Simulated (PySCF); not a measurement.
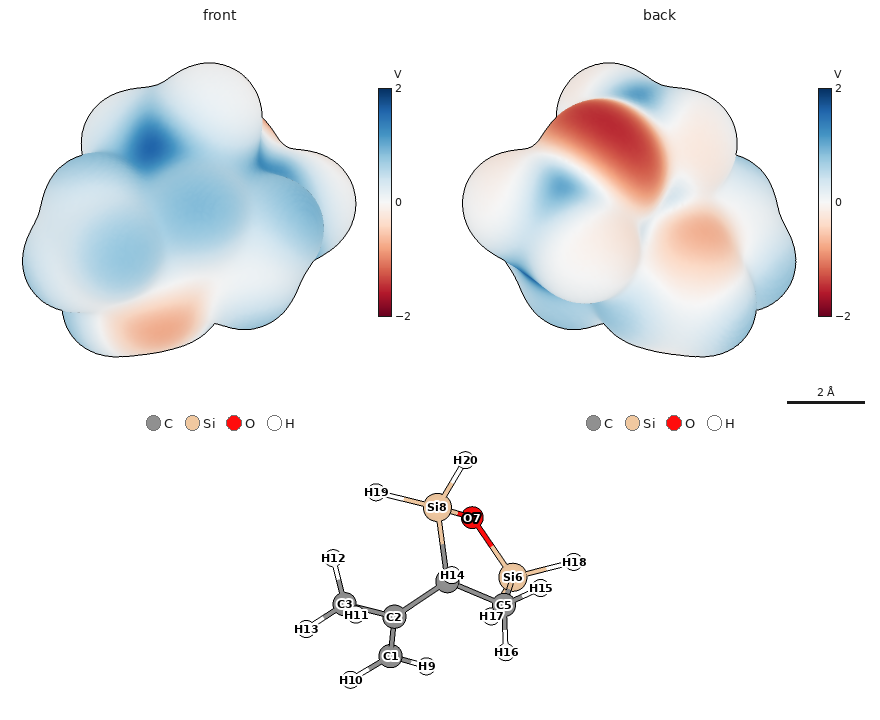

Figure 1: C5H12OSi2 (SMILES C=C(C)[C@H]1C[SiH2]O[SiH2]1). The electrostatic potential painted on the density surface at 0.002 e/bohr³, seen from the front and from behind; the colour scale runs from red (negative) to blue (positive). The bare structure is drawn below in the same view.

Geometry: PBE0-D3(BJ)/def2-SVP.

These are results of PBE0/pcSseg-1, SCF density, gas phase, non-relativistic (PySCF 2.14.0), not measurements.

```xyz
20

C    -1.2490   -1.0881   -1.1762
C    -1.2064   -0.0120   -0.3778
C    -2.2773    1.0385   -0.4234
C    -0.0976    0.2556    0.6043
C     0.7611   -0.9684    0.9966
Si    2.1949   -1.1485   -0.2356
O     2.3026    0.4353   -0.7854
Si    1.1395    1.4879   -0.1968
H    -0.4891   -1.8716   -1.1461
H    -2.0613   -1.2193   -1.8955
H    -2.7989    1.1006    0.5467
H    -1.8511    2.0376   -0.6161
H    -3.0218    0.8300   -1.2036
H    -0.5362    0.7184    1.5058
H     1.2200   -0.7879    1.9835
H     0.1405   -1.8737    1.1007
H     1.9418   -2.0818   -1.3720
H     3.4688   -1.5533    0.4287
H     0.5496    2.2878   -1.3065
H     1.7452    2.4127    0.8102
```

### Which sites attract a positive test charge, and which a negative one?

A positive charge is drawn to the negative regions and a negative charge to the positive ones. The most negative region (about −1.4 V) lies over O7, the most positive (about +1.5 V) over Si6 and Si8. O7 is a likely acceptor of a hydrogen bond.

### What dipole moment does the calculation give?

Its dipole moment is 1.96 D.

Timing: the PBE0/pcSseg-1 NMR shielding run behind this (20 atoms in its input) took 89 s of wall time on one thread of Arm Neoverse N1, with a peak memory of 0.99 GiB. The host was shared with other jobs, which can slow a run.
